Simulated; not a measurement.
## Geometry relaxation, with input and output: SiH2OF (charge +1)

System: SiH2OF, charge +1.
Method: B3LYP/def2-SVP, RKS.

The geometry comes from this level: PBE0-D4/def2-TZVP. Figures and captions count atoms from 1; the log counts them from 0 in places.

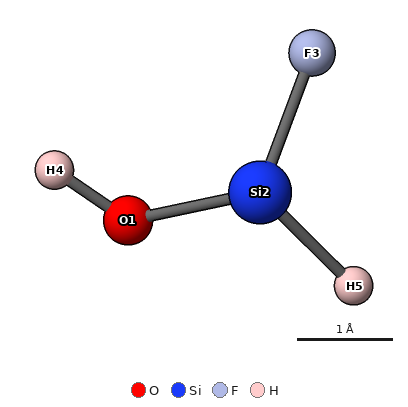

Fig. 1: The starting structure (ball-and-stick view, seen on its broad side; atoms are numbered from 1 in the order of the input). Bond lengths as drawn: F–Si 1.60 Å, H–O 0.96 Å, H–Si 1.49 Å and O–Si 1.64 Å.

**Key numbers**

- outcome: converged
- total energy: −465.314082 hartree
- basis functions: 56
- largest force: 0.003 eV/Å
- SCF solution under orbital rotations: stable
- hardware: 1 thread of Arm Neoverse V2, 24 GiB of memory available, shared host
- wall time: 9.6 s
- peak memory: 0.12 GiB

**Input**
```yaml
crystal:
  periodic: [false, false, false]
  atoms:
    - {symbol: O, position_ang: [-0.615200, -0.884600, -0.276300]}
    - {symbol: Si, position_ang: [0.283900, 0.245700, 0.493100]}
    - {symbol: F, position_ang: [0.207000, 1.646500, -0.283100]}
    - {symbol: H, position_ang: [-1.564500, -0.765100, -0.338000]}
    - {symbol: H, position_ang: [1.688800, -0.242600, 0.404400]}
basis:
  gaussian: {orbitals: def2-SVP}
relax: {}
total_charge: 1
hamiltonian: {xc: {name: B3LYP}}
magnetization: {spin_polarized: false}
```

Command:
```bash
dft run molecule.yaml --threads 1 --pin off --max-ram 3480MiB --events-out events.jsonl --progress --plain --runs-dir runs
```

**The program's output**
```
The last accepted step is kept in runs//last_step.txt (removed where the run ends without a failure and the disk answers)
Functional definition: B3LYP
  name "B3LYP"
  parameter a0 = 0.2
  parameter ax = 0.72
  parameter ac = 0.81
  exchange = (1 - a0 - ax)*slater_x + ax*b88_x + a0*exact_x
  correlation = (1 - ac)*vwn_rpa_c + ac*lyp_c
557 factors; integrals over basis functions are off by at most 2.8e-4 eV
mean field evaluation 1: about -12643.2576 eV, gradient 1.0e2 eV
mean field evaluation 2: about -12559.3209 eV, gradient 2.1e2 eV
mean field evaluation 4: about -12659.1853 eV, gradient 2.9e1 eV
mean field evaluation 8: about -12660.6247 eV, gradient 1.4e-1 eV
mean field -12660.62470945 eV, -465.2693763927 hartree, gradient 2.3e-5 eV, S^2 0.000000; 0 other end points of the search recorded, 0 dependent functions left out
the calculation of the forces begins
reference -12660.62488404 eV, -465.2693828088 hartree; 16, 16 occupied and 40, 40 virtual orbitals, 557 factors
relax step   1: F+E_penalty+E_count = -12660.62470945 eV  Δ(F+E_penalty+E_count) = +0.000e0 eV  max|allowed force component| = 4.169e0 eV/Å  Δτ_max = 0.0000 Å  (24 SCF iters, accepted)
these checks for a lower state are left out or cut short: starts, cluster_reference, orbital_swaps, neighbouring_geometries, increment
557 factors; integrals over basis functions are off by at most 3.2e-4 eV
mean field evaluation 16: about -12660.8234 eV, gradient 1.4e1 eV
mean field -12661.35835742 eV, -465.2963374584 hartree, gradient 8.6e-6 eV, S^2 0.000000; 0 other end points of the search recorded, 0 dependent functions left out
the calculation of the forces begins
reference -12661.35852995 eV, -465.2963437988 hartree; 16, 16 occupied and 40, 40 virtual orbitals, 557 factors
relax step   2: F+E_penalty+E_count = -12661.35835742 eV  Δ(F+E_penalty+E_count) = -7.336e-1 eV  max|allowed force component| = 2.998e0 eV/Å  Δτ_max = 0.1993 Å  (29 SCF iters, accepted)
these checks for a lower state are left out or cut short: starts, cluster_reference, orbital_swaps, neighbouring_geometries, increment
557 factors; integrals over basis functions are off by at most 3.2e-4 eV
mean field -12661.65119301 eV, -465.3070989677 hartree, gradient 7.8e-6 eV, S^2 0.000000; 0 other end points of the search recorded, 0 dependent functions left out
the calculation of the forces begins
reference -12661.65136307 eV, -465.3071052173 hartree; 16, 16 occupied and 40, 40 virtual orbitals, 557 factors
relax step   3: F+E_penalty+E_count = -12661.65119301 eV  Δ(F+E_penalty+E_count) = -2.928e-1 eV  max|allowed force component| = 1.686e0 eV/Å  Δτ_max = 0.1061 Å  (28 SCF iters, accepted)
these checks for a lower state are left out or cut short: starts, cluster_reference, orbital_swaps, neighbouring_geometries, increment
557 factors; integrals over basis functions are off by at most 3.5e-4 eV
mean field evaluation 32: about -12661.7662 eV, gradient 1.4e-2 eV
mean field -12661.76620308 eV, -465.3113255099 hartree, gradient 1.9e-5 eV, S^2 0.000000; 0 other end points of the search recorded, 0 dependent functions left out
the calculation of the forces begins
reference -12661.76637388 eV, -465.3113317867 hartree; 16, 16 occupied and 40, 40 virtual orbitals, 557 factors
relax step   4: F+E_penalty+E_count = -12661.76620308 eV  Δ(F+E_penalty+E_count) = -1.150e-1 eV  max|allowed force component| = 9.840e-1 eV/Å  Δτ_max = 0.1943 Å  (27 SCF iters, accepted)
these checks for a lower state are left out or cut short: starts, cluster_reference, orbital_swaps, neighbouring_geometries, increment
557 factors; integrals over basis functions are off by at most 3.5e-4 eV
mean field -12661.83677623 eV, -465.3139190254 hartree, gradient 1.8e-5 eV, S^2 0.000000; 0 other end points of the search recorded, 0 dependent functions left out
the calculation of the forces begins
reference -12661.83694726 eV, -465.3139253105 hartree; 16, 16 occupied and 40, 40 virtual orbitals, 557 factors
relax step   5: F+E_penalty+E_count = -12661.83677623 eV  Δ(F+E_penalty+E_count) = -7.057e-2 eV  max|allowed force component| = 2.167e-1 eV/Å  Δτ_max = 0.1087 Å  (26 SCF iters, accepted)
these checks for a lower state are left out or cut short: starts, cluster_reference, orbital_swaps, neighbouring_geometries, increment
557 factors; integrals over basis functions are off by at most 3.5e-4 eV
mean field -12661.84052072 eV, -465.3140566327 hartree, gradient 2.0e-5 eV, S^2 0.000000; 0 other end points of the search recorded, 0 dependent functions left out
the calculation of the forces begins
reference -12661.84069199 eV, -465.3140629267 hartree; 16, 16 occupied and 40, 40 virtual orbitals, 557 factors
relax step   6: F+E_penalty+E_count = -12661.84052072 eV  Δ(F+E_penalty+E_count) = -3.744e-3 eV  max|allowed force component| = 8.791e-2 eV/Å  Δτ_max = 0.0184 Å  (22 SCF iters, accepted)
these checks for a lower state are left out or cut short: starts, cluster_reference, orbital_swaps, neighbouring_geometries, increment
557 factors; integrals over basis functions are off by at most 3.6e-4 eV
mean field -12661.84087746 eV, -465.3140697425 hartree, gradient 2.2e-5 eV, S^2 0.000000; 0 other end points of the search recorded, 0 dependent functions left out
the calculation of the forces begins
reference -12661.84104867 eV, -465.3140760347 hartree; 16, 16 occupied and 40, 40 virtual orbitals, 557 factors
relax step   7: F+E_penalty+E_count = -12661.84087746 eV  Δ(F+E_penalty+E_count) = -3.567e-4 eV  max|allowed force component| = 7.191e-2 eV/Å  Δτ_max = 0.0123 Å  (22 SCF iters, accepted)
these checks for a lower state are left out or cut short: starts, cluster_reference, orbital_swaps, neighbouring_geometries, increment
557 factors; integrals over basis functions are off by at most 3.6e-4 eV
mean field -12661.84103235 eV, -465.3140754346 hartree, gradient 1.9e-5 eV, S^2 0.000000; 0 other end points of the search recorded, 0 dependent functions left out
the calculation of the forces begins
reference -12661.84120360 eV, -465.3140817279 hartree; 16, 16 occupied and 40, 40 virtual orbitals, 557 factors
relax step   8: F+E_penalty+E_count = -12661.84103235 eV  Δ(F+E_penalty+E_count) = -1.549e-4 eV  max|allowed force component| = 2.994e-3 eV/Å  Δτ_max = 0.0034 Å  (23 SCF iters, accepted)
557 factors; integrals over basis functions are off by at most 3.6e-4 eV
mean field evaluation 64: about -12661.8427 eV, gradient 2.7e-1 eV
```

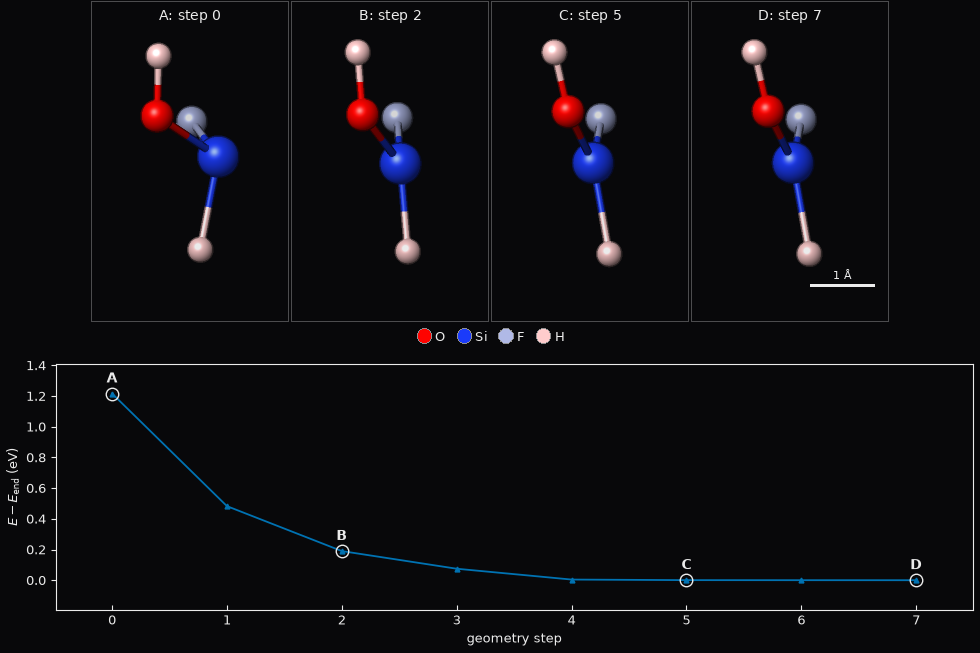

Fig. 2: Frames of the relaxation (ball-and-stick view, seen at an oblique angle) above the curves, on which the letters mark them (the first geometry is step 0 here and step 1 in the log).

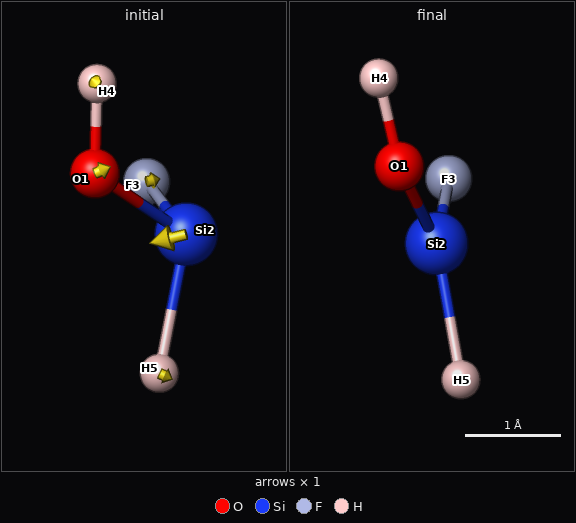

Fig. 3: Before (left) and after (right) the relaxation, at one scale (ball-and-stick view, seen at an oblique angle). The yellow arrows give the displacements, at true length. The largest move after the best rigid fit is that of Si2, 0.42 Å. Largest moves by element: Si 0.42 Å, O 0.19 Å, F 0.16 Å, H 0.16 Å. Among the contacts that change: O1–Si2 1.636 → 1.570 Å, Si2–F3 1.603 → 1.569 Å, Si2–H5 1.490 → 1.459 Å, O1–H4 0.959 → 0.974 Å. Among the angles that change: Si2–O1–H4 119.2° → 135.6°, O1–Si2–H5 105.3° → 119.2°, O1–Si2–F3 110.5° → 121.9°. Over 7 geometry steps the energy falls by 1.216 eV. Largest force component: 4.2 eV/Å at the start, 0.003 eV/Å at the end. (Atoms are counted from 1 in the order of the input.)

```
mean field -12661.84103235 eV, -465.3140754346 hartree, gradient 1.9e-5 eV, S^2 0.000000; 1 other end points of the search recorded, 0 dependent functions left out
the calculation of the forces begins
reference -12661.84120360 eV, -465.3140817279 hartree; 16, 16 occupied and 40, 40 virtual orbitals, 557 factors
Total energy: -12661.84120360 eV, -465.3140817279 hartree
Atom 0 at    -0.708135    -0.861052    -0.109719 Å, force     0.000758     0.002668    -0.000484 eV/Å
Atom 1 at     0.424409     0.204338     0.104100 Å, force    -0.002994    -0.001577    -0.000511 eV/Å
Atom 2 at     0.183672     1.732852    -0.156617 Å, force    -0.000581    -0.000102    -0.000258 eV/Å
Atom 3 at    -1.638808    -0.840171    -0.395715 Å, force     0.001346    -0.000162     0.000674 eV/Å
Atom 4 at     1.738862    -0.236067     0.558052 Å, force     0.001471    -0.000827     0.000580 eV/Å
Dipole moment:     0.043246    -0.363847     0.057640 e Å
```

**Trajectory as extended XYZ (Å, eV, eV/Å), 8 frames, from step=1 to step=8**
```
5
Properties=species:S:1:pos:R:3:forces:R:3 step=1 energy=-12660.62471
O    -0.6152   -0.8846   -0.2763    0.6487   0.9803   2.1099
Si    0.2839    0.2457    0.4931    0.8075  -0.6480  -4.1686
F     0.2070    1.6465   -0.2831   -0.3995  -0.2147   1.4320
H    -1.5645   -0.7651   -0.3380   -1.0775  -0.2508  -0.5629
H     1.6888   -0.2426    0.4044    0.0208   0.1333   1.1896
5
Properties=species:S:1:pos:R:3:forces:R:3 step=2 energy=-12661.35836
O    -0.6742   -0.9150   -0.2569    1.1309   1.3008   1.5756
Si    0.3767    0.2018    0.3222   -0.4476  -0.1613  -2.9983
F     0.1296    1.6934   -0.2503    0.1940  -1.2630   1.2175
H    -1.6272   -0.7364   -0.3367   -0.2523  -0.1232  -0.2750
H     1.7951   -0.2439    0.5217   -0.6249   0.2466   0.4802
5
Properties=species:S:1:pos:R:3:forces:R:3 step=3 energy=-12661.65119
O    -0.6556   -0.9039   -0.1834   -0.6447   0.3683   0.4889
Si    0.4165    0.1885    0.2248   -1.5465   0.5731  -1.6863
F     0.1456    1.6846   -0.2033    0.0736  -0.2353   0.5154
H    -1.6152   -0.7433   -0.3576    0.5512  -0.2693  -0.0465
H     1.7088   -0.2259    0.5195    1.5664  -0.4368   0.7285
5
Properties=species:S:1:pos:R:3:forces:R:3 step=4 energy=-12661.76620
O    -0.6880   -0.9099   -0.1773    0.2792   0.4885   0.1024
Si    0.4635    0.1678    0.0374   -0.7128   0.5676   0.3391
F     0.1075    1.7116   -0.1589    0.4076  -0.9840   0.0322
H    -1.6421   -0.7381   -0.3272    0.2314  -0.1488  -0.1170
H     1.7591   -0.2315    0.6260   -0.2054   0.0768  -0.3567
5
Properties=species:S:1:pos:R:3:forces:R:3 step=5 energy=-12661.83678
O    -0.6973   -0.8717   -0.1039    0.1998   0.1378   0.0329
Si    0.4253    0.2127    0.1005   -0.0477  -0.1858   0.0349
F     0.1644    1.7376   -0.1621    0.0392  -0.0223   0.0059
H    -1.6220   -0.8223   -0.3930   -0.2167  -0.0337  -0.0602
H     1.7295   -0.2565    0.5586    0.0253   0.1039  -0.0134
5
Properties=species:S:1:pos:R:3:forces:R:3 step=6 energy=-12661.84052
O    -0.7041   -0.8624   -0.1093   -0.0003   0.0415  -0.0019
Si    0.4271    0.2069    0.1049   -0.0879  -0.0370  -0.0263
F     0.1748    1.7338   -0.1596    0.0374  -0.0334   0.0170
H    -1.6355   -0.8345   -0.3948    0.0314  -0.0049   0.0087
H     1.7378   -0.2438    0.5589    0.0194   0.0339   0.0026
5
Properties=species:S:1:pos:R:3:forces:R:3 step=7 energy=-12661.84088
O    -0.7087   -0.8639   -0.1100   -0.0151   0.0022  -0.0040
Si    0.4222    0.2028    0.1036    0.0719   0.0207   0.0190
F     0.1863    1.7323   -0.1558   -0.0218  -0.0056  -0.0058
H    -1.6392   -0.8387   -0.3957   -0.0126  -0.0087  -0.0033
H     1.7393   -0.2327    0.5579   -0.0224  -0.0086  -0.0059
5
Properties=species:S:1:pos:R:3:forces:R:3 step=8 energy=-12661.84103
O    -0.7081   -0.8611   -0.1097    0.0008   0.0027  -0.0005
Si    0.4244    0.2043    0.1041   -0.0030  -0.0016  -0.0005
F     0.1837    1.7329   -0.1566   -0.0006  -0.0001  -0.0003
H    -1.6388   -0.8402   -0.3957    0.0013  -0.0002   0.0007
H     1.7389   -0.2361    0.5581    0.0015  -0.0008   0.0006
```

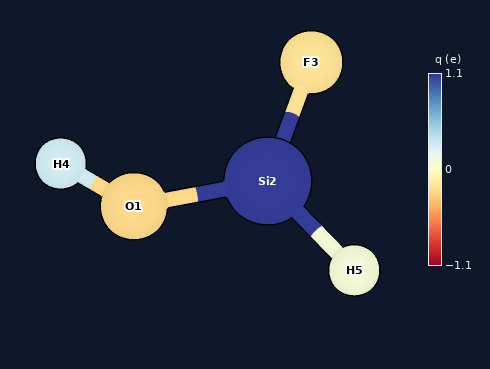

Fig. 4: Mulliken charges, as the colour of each atom (ball-and-stick view, seen at an oblique angle; atoms are numbered from 1 in the order of the input). By element: O −0.24, Si +1.07, F −0.20 and H +0.09 to +0.28 e.
